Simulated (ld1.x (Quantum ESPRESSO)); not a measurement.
**Pseudopotential generation for lanthanum: RRKJ, LDA (PW92)**

Aim: build the potential from the settings below, then test how well it stands in for the atom: other configurations, scattering, ghost states and the plane-wave cutoff that it needs.

Method: ld1.x (Quantum ESPRESSO) 7.5, LDA (PW92), scalar-relativistic.

## Step 1: The design

Typed settings, in words:

| Property | Result |
| --- | --- |
| element | lanthanum (La, Z = 57) |
| type | norm-conserving RRKJ (Kleinman–Bylander form) |
| frozen core | [Xe] |
| valence charge | 3 |
| reference configuration | 4f0 5d1 6s2 6p0 |
| partial waves | 6p (bound, empty): rc 4.18 bohr; 5d (bound): rc 2.62 bohr; 4f (bound, empty): rc 1.66 bohr; 6s (bound): rc 3.26 bohr |
| local potential | the s channel |
| core correction | Bessel-smoothed model core inside 1.55 bohr |

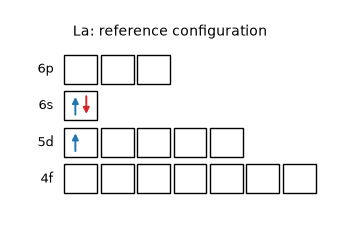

The outer shells as boxes. The arrows follow Hund's rule for the drawing; the calculation itself is spin-unpolarised.

The nodes and maxima of the atom's own shells, from an earlier all-electron run, set the scale for the radii.

All-electron outer shells of the reference configuration (LDA (PW92), scalar-relativistic, ld1.x):

```tsv
shell	level (eV)	outermost node (bohr)	outermost maximum (bohr)
5s	-39.07	0.77	1.41
5p	-22.48	0.83	1.58
4f	-4.59	–	0.75
6s	-3.81	1.86	3.74
5d	-3.20	0.95	2.24
6p	-1.41	2.20	4.93
```

## Step 2: Generation

Input file La.in:

```
 &input
   title='La', zed=57., rel=1, dft='PW', iswitch=3,
   config='[Xe] 4f0 5d1 6s2 6p0',
   nld=4, rlderiv=4.55, eminld=-2.0, emaxld=5.0, deld=0.02
 /
 &inputp
   pseudotype=2, tm=.false., lloc=0,
   nlcc=.true., new_core_ps=.true., rcore=1.55,
   file_pseudopw='La.UPF', file_wfcaegen='ae.wfc', file_wfcncgen='nc.wfc', file_beta='beta', file_chi='chi'
 /
4
6P  2  1   0.00   0.00  4.18  4.18  0.0
5D  3  2   1.00   0.00  2.62  2.62  0.0
4F  4  3   0.00   0.00  1.66  1.66  0.0
6S  1  0   2.00   0.00  3.26  3.26  0.0
 &test
   configts(1)='4f0 5d1 6s2 6p0'
 /
```

Launch:

```bash
$ ld1.x < La.in > La.out
```

Output in La.out (without the banner and most projector matrices):

```text
     Program LD1 v.7.5
     --------------------------- All-electron run ----------------------------

     La
     scalar relativistic calculation

     atomic number is 57.00
     dft =PW   lsd =0 sic =0 latt =0  beta=0.20 tr2=1.0E-14
     Exchange-correlation= PW
                           (   1   4   0   0   0   0   0)
     mesh =1253 r(mesh) = 100.17801 a.u. xmin = -7.00 dx = 0.01250
     1 Ry =  13.60569312 eV, c = 137.03599908

     n l     nl                  e(Ry)          e(Ha)          e(eV)
     1 0     1S 1( 2.00)     -2845.2925     -1422.6463    -38712.1771
     2 0     2S 1( 2.00)      -453.0224      -226.5112     -6163.6834
     2 1     2P 1( 6.00)      -406.2309      -203.1155     -5527.0530
     3 0     3S 1( 2.00)       -96.8627       -48.4313     -1317.8841
     3 1     3P 1( 6.00)       -81.9197       -40.9598     -1114.5738
     4 0     4S 1( 2.00)       -19.5345        -9.7673      -265.7806
     4 1     4P 1( 6.00)       -14.6707        -7.3354      -199.6051
     3 2     3D 1(10.00)       -60.3926       -30.1963      -821.6837
     5 0     5S 1( 2.00)        -2.8717        -1.4359       -39.0715
     5 1     5P 1( 6.00)        -1.6521        -0.8261       -22.4784
     4 2     4D 1(10.00)        -7.6314        -3.8157      -103.8299
     4 3     4F 1( 0.00)        -0.3371        -0.1685        -4.5858
     5 2     5D 1( 1.00)        -0.2355        -0.1177        -3.2041
     6 0     6S 1( 2.00)        -0.2803        -0.1401        -3.8131
     6 1     6P 1( 0.00)        -0.1038        -0.0519        -1.4121

     final scf error:  8.2E-15 reached in  32 iterations

     Etot =  -16973.744028 Ry,   -8486.872014 Ha, -230939.552388 eV

     Ekin =   17950.571445 Ry,    8975.285722 Ha,  244229.966460 eV
     Encl =  -41090.180177 Ry,  -20545.090088 Ha, -559060.381855 eV
     Eh   =    6559.145881 Ry,    3279.572941 Ha,   89241.726009 eV
     Exc  =    -393.281177 Ry,    -196.640588 Ha,   -5350.863001 eV

     normalization and overlap integrals

     s(1S/1S) =  1.000000  <r> =   0.0251  <r2> =    0.0009  r(max) =   0.0161
     s(2S/2S) =  1.000000  <r> =   0.1075  <r2> =    0.0136  r(max) =   0.0914
     s(2P/2P) =  1.000000  <r> =   0.0943  <r2> =    0.0108  r(max) =   0.0729
     s(3S/3S) =  1.000000  <r> =   0.2856  <r2> =    0.0932  r(max) =   0.2610
     s(3P/3P) =  1.000000  <r> =   0.2835  <r2> =    0.0932  r(max) =   0.2546
     s(4S/4S) =  1.000000  <r> =   0.6546  <r2> =    0.4835  r(max) =   0.6108
     s(4P/4P) =  1.000000  <r> =   0.6936  <r2> =    0.5470  r(max) =   0.6341
     s(3D/3D) =  1.000000  <r> =   0.2601  <r2> =    0.0798  r(max) =   0.2111
     s(5S/5S) =  1.000000  <r> =   1.5537  <r2> =    2.7133  r(max) =   1.4112
     s(5P/5P) =  1.000000  <r> =   1.8038  <r2> =    3.6907  r(max) =   1.5792
     s(4D/4D) =  1.000000  <r> =   0.7681  <r2> =    0.6845  r(max) =   0.6750
     s(4F/4F) =  1.000000  <r> =   1.1763  <r2> =    1.8588  r(max) =   0.7460
     s(5D/5D) =  1.000000  <r> =   2.9966  <r2> =   10.8081  r(max) =   2.2411
     s(6S/6S) =  1.000000  <r> =   4.3746  <r2> =   21.6535  r(max) =   3.7414
     s(6P/6P) =  1.000000  <r> =   5.8926  <r2> =   39.6528  r(max) =   4.9256

     ------------------------ End of All-electron run ------------------------

     --------------------- Generating NC pseudopotential ---------------------

      Generating local pot.: lloc=0, matching radius rcloc =   3.2600

      Computing core charge for nlcc:

       r > 1.56 : true rho core
      Core charge pseudized with two Bessel functions
      Integrated core pseudo-charge :  13.61

      Wfc   6P  rcut= 4.187  Estimated cut-off energy=        9.74 Ry
      This function has    0 nodes for 0 < r <    4.187

      Wfc   5D  rcut= 2.604  Estimated cut-off energy=       34.13 Ry
      This function has    0 nodes for 0 < r <    2.604

      Wfc   4F  rcut= 1.660  Estimated cut-off energy=      107.66 Ry
      This function has    0 nodes for 0 < r <    1.660

     ------------------- End of pseudopotential generation -------------------

     [... the all-electron block is printed once more ...]


     Computing logarithmic derivative in   4.54132
     Message from routine compute phi:
     negative determinant

      ld=  -0.180363 f2ae  0.071903 faenor  0.585717
     Computing logarithmic derivative in   4.54132
     Computing the partial wave expansion
       no projector for channel:   0
     R is outside the sphere for l=    1 j= 0.00
     R is outside the sphere for l=    2 j= 0.00
     R is outside the sphere for l=    3 j= 0.00

     ---------------------- Testing the pseudopotential ----------------------

     La
     scalar relativistic calculation

     atomic number is 57.00   valence charge is  3.00
     dft =PW   lsd =0 sic =0 latt =0  beta=0.20 tr2=1.0E-14
     mesh =1253 r(mesh) = 100.17801 xmin = -7.00 dx = 0.01250

     n l     nl             e AE (Ry)        e PS (Ry)    De AE-PS (Ry)
     4 3     4F   1( 0.00)       -0.33705       -0.33705        0.00000
     3 2     5D   1( 1.00)       -0.23550       -0.23550        0.00000
     1 0     6S   1( 2.00)       -0.28026       -0.28026        0.00000
     2 1     6P   1( 0.00)       -0.10379       -0.10379        0.00000

     eps = 5.8E-18  iter =  3

     Etot =  -16973.744028 Ry,   -8486.872014 Ha, -230939.552388 eV
     Etotps =   -18.630982 Ry,      -9.315491 Ha,    -253.487418 eV

     Ekin =       1.722558 Ry,       0.861279 Ha,      23.436589 eV
     Encl =      -3.634937 Ry,      -1.817468 Ha,     -49.455832 eV
     Ehrt =       2.062365 Ry,       1.031183 Ha,      28.059907 eV
     Ecxc =     -17.320513 Ry,      -8.660256 Ha,    -235.657580 eV
     (Ecc =     -15.926883 Ry,      -7.963442 Ha,    -216.696285 eV)
     Epseu=      -1.460455 Ry,      -0.730227 Ha,     -19.870502 eV

     ---------------------- End of pseudopotential test ----------------------
```

Wall time 5.3 s (1 thread of Intel Xeon Platinum 8259CL at 2.50GHz, shared host). (Generation and the later configuration tests together.)

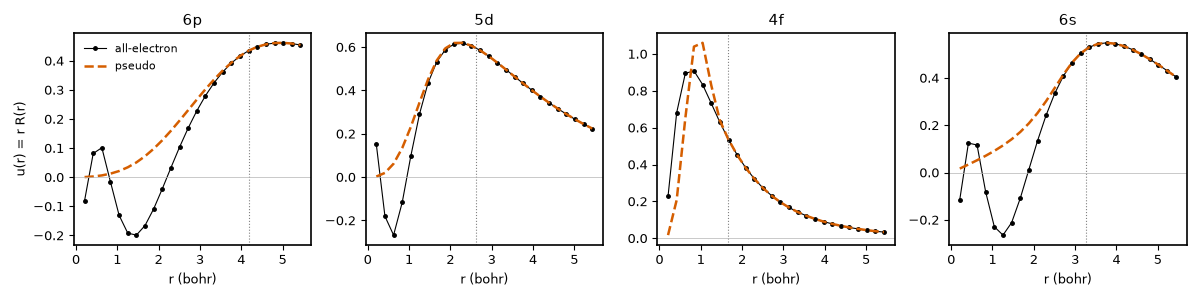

All-electron and pseudo partial waves (6p, 5d, 4f, 6s), with the matching radii dotted. The curves join 26 sampled radii, too few to resolve the innermost nodes.

(Continued in part 2 of 2.)
